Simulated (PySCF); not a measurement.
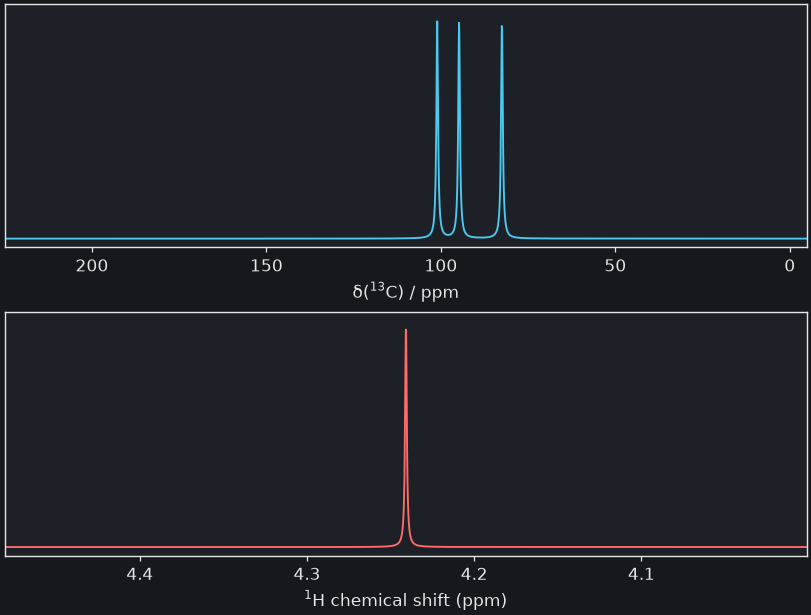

GIAO shifts, PBE0/pcSseg-1 (IEF-PCM tetrahydrofuran), PySCF 2.14.0, at a PBE0-D3(BJ)/def2-SVP geometry (no frequency check), against TMS for ¹³C and TMS for ¹H computed at the same level. fully decoupled, line heights follow the number of nuclei, widths are arbitrary (no quadrupolar broadening); values of one conformer, averaged over methyl-type rotors and exact or near symmetry.

> Which molecule was computed?
A. C₅H₃NO, SMILES N#Cc1ccoc1
B. C₃HCl₃, SMILES C#CC(Cl)(Cl)Cl
C. C₆H₇Cl, SMILES ClC1=CC[C@@H]2C[C@H]12

B. Its ¹³C signals: 101.0 (1 C), 94.8 (1 C), 82.5 (1 C) ppm. Its ¹H signals: 4.24 (1 H) ppm.

Timing: 3 timed runs behind this (PBE0/pcSseg-1 NMR shielding; inputs of 7 to 14 atoms) took 12 to 15 s of wall time each, on one thread of AMD EPYC 7R43 or Intel Xeon Platinum 8259CL. The hosts were shared, so the times are rough.
